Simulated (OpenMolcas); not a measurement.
**BH2Cl (SMILES BCl), step by step**

We compute the energy (UHF/STO-3G), then a single-point energy (CASSCF(2,2)/STO-3G), then the energy (CASPT2(2,2)/STO-3G), then the energy (SC-NEVPT2(2,2)/STO-3G), then the energy (MRCI(2,2)/STO-3G) of BH2Cl. 

The calculation is run with OpenMolcas 26.06.

3 further runs of the same task are left out: 1 for a known fault of the program, 2 set aside as unsound or not needed.

**1. The molecule**

The species is BH2Cl (4 atoms), meant as a singlet with charge 0. As SMILES, `BCl`. The B1–Cl2 distance was set to 4.333 Å, away from the relaxed value. At this shape a bond of the SMILES string is far longer than usual.

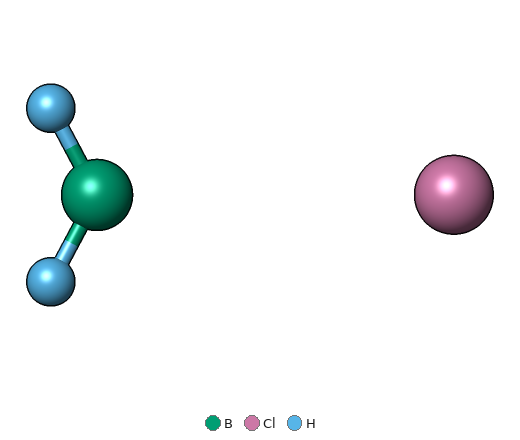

The structure, seen from a chosen angle (boron teal, chlorine pink, hydrogen blue).

**2. A single-point energy at UHF/STO-3G (run 1)**

File geom.xyz:

```xyz
4

B     -2.339231     0.647195    -1.270040
Cl     1.365000    -0.395300     0.721200
H     -3.328731     0.065995    -0.954340
H     -2.309131     1.498295    -2.101340
```

File step1.input:

```
&gateway
baslib=$CurrDir
coord=geom.xyz
basis=STO-3G
group=NoSym
&seward
&scf
uhf
scramble=0.25
prorbitals=1 1
```

The basis set STO-3G is read from a file made from the Basis Set Exchange's data (not shown).

Run with:

```bash
export MOLCAS_MEM=1860
pymolcas step1.input > step1.log
```

What it wrote:

```text
--- Start Module: gateway ---
[...]
--- Stop Module: gateway /rc=_RC_ALL_IS_WELL_ ---
--- Start Module: seward ---
[...]
      Basis functions           16
--- Stop Module: seward /rc=_RC_ALL_IS_WELL_ ---
--- Start Module: scf ---
[...]
       Convergence after  16 Iterations
[...]
::    Total SCF energy                               -479.9515202961
[...]
      Total spin, S                                     0.6187058077
[...]
      Total electronic charge=   24.000000
      Total            charge=   -0.000000
[...]
      Dipole Moment (debye):
      Origin of the operator (angstrom)=    0.3396   -0.1067    0.1700
                   X=  1.8261E-01               Y= -5.2118E-02               Z=  9.9157E-02           Total=  2.1423E-01
      Quadrupole Moment (debye*angstrom):
[...]
--- Stop Module: scf /rc=_RC_ALL_IS_WELL_ ---
[...]
```

Run time: 1.8 s. Hardware: 1 thread of Arm Neoverse V1, shared host; peak memory 0.37 GiB.

**3. A single-point energy at CASSCF(2,2)/STO-3G (run 2)**

geom.xyz is that of step 2.

File step2.input:

```
&GATEWAY
BasLib=$CurrDir
Coord=geom.xyz
Basis=STO-3G
Group=NoSym
&SEWARD
&RASSCF
FileOrb=$CurrDir/step1.UnaOrb
Spin=1
Nactel=2 0 0
Inactive=11
Ras2=2
OrbListing=Nothing
OrbAppear=Compact
```

The basis set STO-3G is read from a file made from the Basis Set Exchange's data (not shown).

Run with:

```bash
export MOLCAS_MEM=1860
pymolcas step2.input > step2.log
```

What it wrote:

```text
--- Start Module: gateway ---
[...]
--- Stop Module: gateway /rc=_RC_ALL_IS_WELL_ ---
--- Start Module: seward ---
[...]
      Basis functions           16
--- Stop Module: seward /rc=_RC_ALL_IS_WELL_ ---
--- Start Module: rasscf ---
[...]
      Number of active orbitals                  2
[...]
      Spin quantum number                      0.0
[...]
      Active orbitals                            2
[...]
      Number of CSFs                             3
[...]
      Number of root(s) required                 1
[...]
      Convergence after  6 iterations
[...]
      printout of CI-coefficients larger than  0.05 for root  1
      energy=    -479.951140
      conf/sym  11     Coeff  Weight
             1  20  -0.70918 0.50294
             3  02   0.70502 0.49706
      Natural orbitals and occupation numbers for root  1
      sym 1:   1.005880   0.994120
      ************************************************************************************************************************
      *                                                    Final results                                                     *
[...]
::    RASSCF root number  1 Total energy:   -479.95114024
[...]
      Total electronic charge=   24.000000
      Total            charge=   -0.000000
[...]
      Dipole Moment (debye):
      Origin of the operator (angstrom)=    0.3396   -0.1067    0.1700
                   X=  1.7623E-01               Y= -5.0325E-02               Z=  9.5659E-02           Total=  2.0674E-01
      Quadrupole Moment (debye*angstrom):
[...]
--- Stop Module: rasscf /rc=_RC_ALL_IS_WELL_ ---
[...]
```

It took 1.6 s on 1 thread of Arm Neoverse V1, shared host; peak memory 0.37 GiB.

**4. A single-point energy at CASPT2(2,2)/STO-3G (run 3)**

geom.xyz is that of step 3.

File step3.input:

```
&GATEWAY
 BASLIB = $CurrDir
 COORD = geom.xyz
 BASIS = STO-3G
 GROUP = NoSym

&SEWARD

&RASSCF
 FILEORB = $CurrDir/step2.RasOrb
 SPIN = 1
 NACTEL = 2 0 0
 INACTIVE = 11
 RAS2 = 2
 ORBLISTING = Nothing
 ORBAPPEAR = Compact

&CASPT2
 IMAGINARY = 0.1
 FROZEN = 6
```

The basis set STO-3G is read from a file made from the Basis Set Exchange's data (not shown).

Run with:

```bash
export MOLCAS_MEM=1860
pymolcas step3.input > step3.log
```

What it wrote:

```text
--- Start Module: gateway ---
[...]
--- Stop Module: gateway /rc=_RC_ALL_IS_WELL_ ---
[...]
      Basis functions           16
[...]
--- Start Module: rasscf ---
[...]
      Number of active orbitals                  2
[...]
      Spin quantum number                      0.0
[...]
      Active orbitals                            2
[...]
      Number of CSFs                             3
[...]
      Number of root(s) required                 1
[...]
      Convergence after  4 iterations
[...]
      printout of CI-coefficients larger than  0.05 for root  1
      energy=    -479.951140
      conf/sym  11     Coeff  Weight
             1  20  -0.70919 0.50294
             3  02   0.70502 0.49706
      Natural orbitals and occupation numbers for root  1
      sym 1:   1.005889   0.994111
      ************************************************************************************************************************
      *                                                    Final results                                                     *
[...]
::    RASSCF root number  1 Total energy:   -479.95114025
[...]
      Total electronic charge=   24.000000
      Total            charge=   -0.000000
[...]
      Dipole Moment (debye):
      Origin of the operator (angstrom)=    0.3396   -0.1067    0.1700
                   X=  1.7631E-01               Y= -5.0353E-02               Z=  9.5699E-02           Total=  2.0683E-01
      Quadrupole Moment (debye*angstrom):
[...]
--- Stop Module: rasscf /rc=_RC_ALL_IS_WELL_ ---
--- Start Module: caspt2 ---
[...]
 ###    WARNING: User changed nr of frozen orbitals.                         ###
 ###############################################################################
[...]
      E2 (Variational):          -0.0246564396
      Total energy:            -479.9757966894
[...]
      Reference weight:           0.98928
[...]
::    CASPT2 Root  1     Total energy:   -479.97579669
[...]
--- Stop Module: caspt2 /rc=_RC_ALL_IS_WELL_ ---
[...]
```

Wall time 1.6 s (1 thread of Arm Neoverse V1, shared host); peak memory 0.37 GiB.

**5. A single-point energy at SC-NEVPT2(2,2)/STO-3G (run 4)**

geom.xyz is that of step 4.

File step4.inp:

```
>>> EXPORT MOLCAS_PRINT=2

&gateway
 baslib = $CurrDir
 coord = geom.xyz
 basis = STO-3G
 group = NoSym

&seward

&rasscf
 fileorb = $CurrDir/step2.RasOrb
 spin = 1
 nactel = 2 0 0
 inactive = 11
 ras2 = 2
 orblisting = Nothing
 orbappear = Compact

&caspt2
 sc-nevpt2
 frozen = 6
```

The basis set STO-3G is read from a file made from the Basis Set Exchange's data (not shown).

Run with:

```bash
export MOLCAS_MEM=1860
pymolcas step4.inp > step4.log
```

What it wrote:

```text
--- Start Module: gateway ---
[...]
--- Stop Module: gateway /rc=_RC_ALL_IS_WELL_ ---
[...]
      Basis functions           16
[...]
--- Start Module: rasscf ---
[...]
      Number of active orbitals                  2
[...]
      Spin quantum number                      0.0
[...]
      Active orbitals                            2
[...]
      Number of CSFs                             3
[...]
      Number of root(s) required                 1
[...]
      Convergence after  4 iterations
[...]
      printout of CI-coefficients larger than  0.05 for root  1
      energy=    -479.951140
      conf/sym  11     Coeff  Weight
             1  20  -0.70919 0.50294
             3  02   0.70502 0.49706
      Natural orbitals and occupation numbers for root  1
      sym 1:   1.005889   0.994111
      ************************************************************************************************************************
      *                                                    Final results                                                     *
[...]
::    RASSCF root number  1 Total energy:   -479.95114025
[...]
      Total electronic charge=   24.000000
      Total            charge=   -0.000000
[...]
      Dipole Moment (debye):
      Origin of the operator (angstrom)=    0.3396   -0.1067    0.1700
                   X=  1.7631E-01               Y= -5.0353E-02               Z=  9.5699E-02           Total=  2.0683E-01
      Quadrupole Moment (debye*angstrom):
[...]
--- Stop Module: rasscf /rc=_RC_ALL_IS_WELL_ ---
--- Start Module: caspt2 ---
[...]
 ###    WARNING: User changed nr of frozen orbitals.                         ###
 ###############################################################################
[...]
      E2 (Variational):          -0.0243611336
[...]
      E2 (Variational):          -0.0243611241
      Total energy:            -479.9755013739
[...]
      Reference weight:           0.98950
[...]
::    SC-NEVPT2 Root  1     Total energy:   -479.97550137
[...]
--- Stop Module: caspt2 /rc=_RC_ALL_IS_WELL_ ---
[...]
```

It took 1.6 s on 1 thread of Arm Neoverse V1, shared host; peak memory 0.37 GiB.

**6. A single-point energy at MRCI(2,2)/STO-3G (run 5)**

geom.xyz is that of step 5.

File step5.inp:

```
* BClH2 MRCI
>>> EXPORT MOLCAS_PRINT=2
&GATEWAY
BASLIB = $CurrDir
COORD = geom.xyz
BASIS = STO-3G
GROUP = NoSym
&SEWARD
&RASSCF
FILEORB = $CurrDir/step2.RasOrb
SPIN = 1
NACTEL = 2 0 0
INACTIVE = 11
RAS2 = 2
ORBLISTING = Nothing
ORBAPPEAR = Compact
&MOTRA
LUMORB
FROZEN = 6
&GUGA
ELECTRONS = 12
SPIN = 1
INACTIVE = 5
ACTIVE = 2
CIALL = 1
&MRCI
SDCI
```

The basis set STO-3G is read from a file made from the Basis Set Exchange's data (not shown).

Run with:

```bash
export MOLCAS_MEM=1860
pymolcas step5.inp > step5.log
```

What it wrote:

```text
--- Start Module: gateway ---
[...]
--- Stop Module: gateway /rc=_RC_ALL_IS_WELL_ ---
[...]
      Basis functions           16
[...]
      Number of active orbitals                  2
[...]
      Spin quantum number                      0.0
[...]
      Active orbitals                            2
[...]
      Number of CSFs                             3
[...]
      Number of root(s) required                 1
[...]
      Convergence after  4 iterations
[...]
      printout of CI-coefficients larger than  0.05 for root  1
      energy=    -479.951140
      conf/sym  11     Coeff  Weight
             1  20  -0.70919 0.50294
             3  02   0.70502 0.49706
      Natural orbitals and occupation numbers for root  1
      sym 1:   1.005889   0.994111
      ************************************************************************************************************************
      *                                                    Final results                                                     *
[...]
::    RASSCF root number  1 Total energy:   -479.95114025
[...]
      Dipole Moment (debye):
      Origin of the operator (angstrom)=    0.3396   -0.1067    0.1700
                   X=  1.7631E-01               Y= -5.0353E-02               Z=  9.5699E-02           Total=  2.0683E-01
      Quadrupole Moment (debye*angstrom):
[...]
      *** WARNING: Default frozen orbitals is overwritten by user input.
      *** Default values:   6
[...]
--- Start Module: guga ---
[...]
--- Stop Module: guga /rc=_RC_ALL_IS_WELL_ ---
--- Start Module: mrci ---
[...]
       (But an ACPF correction will be computed)
       USE THE DEFAULT ACPF G-VALUE GFAC=  0.16666666666666666
[...]
                      CI ENERGY:  -479.98827462
[...]
                ACPF CORRECTION:    -0.00080299
[...]
      Total electronic charge=   24.000000
      Total            charge=   -0.000000
[...]
     ACPF CORRECTION:     -0.00080299
[...]
  CI State   1     Total energy:   -479.98827462     QDav:     -0.00096778     QACPF:     -0.00080299
[...]
--- Stop Module: mrci /rc=_RC_ALL_IS_WELL_ ---
[...]
```

Run time: 1.8 s. Hardware: 1 thread of Arm Neoverse V1, shared host; peak memory 0.37 GiB.

**7. Outcome**

| quantity | value |
| --- | --- |
| run 1, UHF/STO-3G: total energy | -479.95152 Eh |
| run 1, UHF/STO-3G: dipole moment | 0.21 D |
| run 1, UHF/STO-3G: HOMO energy | -8.23 eV |
| run 1, UHF/STO-3G: LUMO energy | 1.67 eV |
| run 1, UHF/STO-3G: HOMO–LUMO gap | 9.90 eV |
| run 1, UHF/STO-3G: ⟨S²⟩ | 1.002 |
| run 2, CASSCF(2,2)/STO-3G: total energy | -479.95114 Eh |
| run 2, CASSCF(2,2)/STO-3G: dipole moment (CASSCF density) | 0.21 D |
| run 3, CASPT2(2,2)/STO-3G: total energy | -479.97580 Eh |
| run 3, CASPT2(2,2)/STO-3G: dipole moment (CASSCF density) | 0.21 D |
| run 4, SC-NEVPT2(2,2)/STO-3G: total energy | -479.97550 Eh |
| run 4, SC-NEVPT2(2,2)/STO-3G: dipole moment (CASSCF density) | 0.21 D |
| run 5, MRCI(2,2)/STO-3G: total energy | -479.98827 Eh |
| run 5, MRCI(2,2)/STO-3G: dipole moment (CASSCF density) | 0.21 D |

⟨S²⟩ (run 1, UHF/STO-3G) is 1.00 where a pure singlet has 0.00: the reference is spin-contaminated. Mulliken charges (run 1, UHF/STO-3G) run from -0.08 on H4 to +0.15 on B1; they depend strongly on the basis. Mulliken charges (run 5, MRCI(2,2)/STO-3G) of the CASSCF density run from -0.08 on H4 to +0.15 on B1; they depend strongly on the basis.
